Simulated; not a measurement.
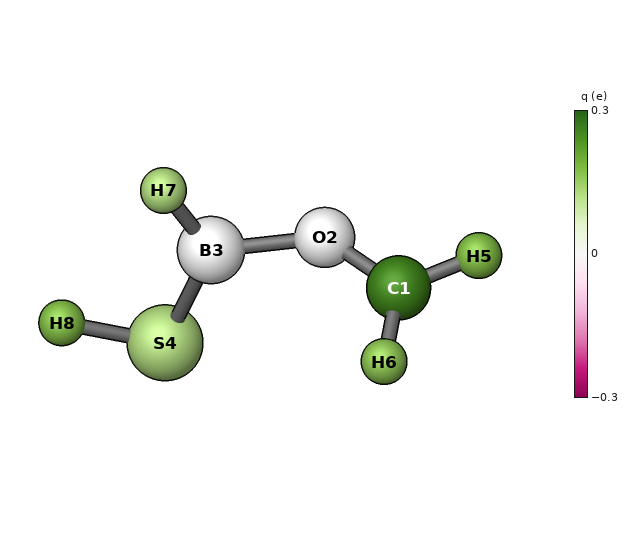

Atoms are coloured by their Mulliken charges. State: charge +1, singlet. The geometry was computed by an optimisation with PBE-D4/def2-SVP. No frequency run is at hand to confirm it as a minimum. Properties computed with RKS PBE-D4/def2-SVP.

Which atom carries the highest charge (most positive or least negative)?

C1 (0.25 e).

And the lowest?

O2, B3 (0.00 e).

List the Mulliken charges.

```json
{"atom": "C1", "value (e)": "0.25"}
{"atom": "O2", "value (e)": "0.00"}
{"atom": "B3", "value (e)": "0.00"}
{"atom": "S4", "value (e)": "0.12"}
{"atom": "H5", "value (e)": "0.17"}
{"atom": "H6", "value (e)": "0.16"}
{"atom": "H7", "value (e)": "0.12"}
{"atom": "H8", "value (e)": "0.17"}
```

Mulliken values depend strongly on the basis set and can even reverse the polarity of a bond.

Timing: the run behind this (8 atoms in its input) took 31 s on 2 threads of Arm Neoverse V1. Command: `dft run in.yaml --threads 2 --pin off --events-out ev --progress --plain --max-ram 4352MiB`. The host was shared with other jobs. The program was a development build.
